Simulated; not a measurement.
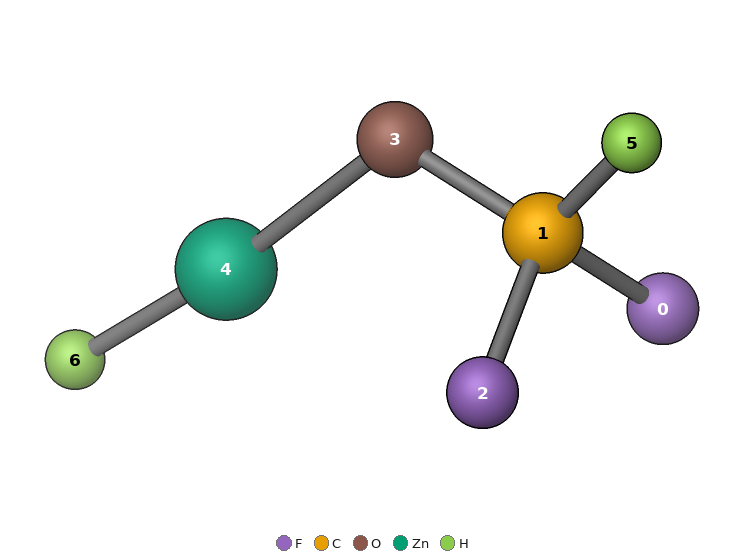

The structure as it stands in the input. Atoms are numbered from 0, in the order of the input.

The calculation was set up as follows.

```yaml
crystal:
  periodic: [false, false, false]
  atoms:
    - {symbol: F, position_ang: [0.263902, -1.644416, -0.080687]}
    - {symbol: C, position_ang: [0.121253, -0.593789, 0.795320]}
    - {symbol: F, position_ang: [-1.241308, -0.464314, 0.949117]}
    - {symbol: O, position_ang: [0.659766, 0.507866, 0.322783]}
    - {symbol: Zn, position_ang: [0.040044, 1.206082, -1.232756]}
    - {symbol: H, position_ang: [0.537242, -0.903598, 1.758397]}
    - {symbol: H, position_ang: [-0.380890, 1.892159, -2.512174]}
basis:
  gaussian: {orbitals: "6-31G*"}
hamiltonian: {xc: {name: revPBE}}
md: {timestep: 1 fs, n_steps: 30, ensemble: nvt_langevin, temperature: 500, initial_velocities: maxwell_boltzmann, friction: 0.01, seed: 357}
```

Command:

```sh
dft run in.yaml --threads 4 --pin off --events-out ev --progress --plain --max-ram 10444MiB
```

What the program printed (its end):

```
mean field -56955.03742765 eV, -2093.0590199551 hartree, gradient 2.7e-5 eV, S^2 0.000000; 1 other end points of the search recorded, 0 dependent functions left out
the calculation of the forces begins
reference -56955.03748137 eV, -2093.0590219295 hartree; 32, 32 occupied and 68, 68 virtual orbitals, 1028 factors
md step    30: t =    30.00 fs  T =   230.6 K  F+E_penalty+E_count = -56955.03742765 eV  E_kin = 0.208667 eV  (30 SCF iters)
Total energy: -56955.03748137 eV, -2093.0590219295 hartree
Atom 0 at     0.321415    -1.779374     0.018759 Å, force    -0.496691     0.653368    -0.147195 eV/Å
Atom 1 at     0.133158    -0.622003     0.772623 Å, force     1.981549     0.828366     2.253969 eV/Å
Atom 2 at    -1.247999    -0.477912     1.037662 Å, force     0.859945    -0.285678    -0.491130 eV/Å
Atom 3 at     0.675669     0.518373     0.225452 Å, force    -0.655745    -1.485656     0.195672 eV/Å
Atom 4 at    -0.004253     1.230140    -1.243347 Å, force    -0.066874     0.354661    -0.105136 eV/Å
Atom 5 at     0.738351    -0.776934     1.778315 Å, force    -1.474366    -0.062191    -1.406361 eV/Å
Atom 6 at    -0.338474     2.280009    -2.260059 Å, force    -0.147818    -0.002871    -0.299819 eV/Å
Dipole moment:     0.035956     0.134376    -0.176422 e Å
```

The run converged.

The calculation behind this (7 atoms in its input) needed 49 s of wall time on 4 threads of Arm Neoverse N1. The host was shared, so the time is rough. The program was a development build.
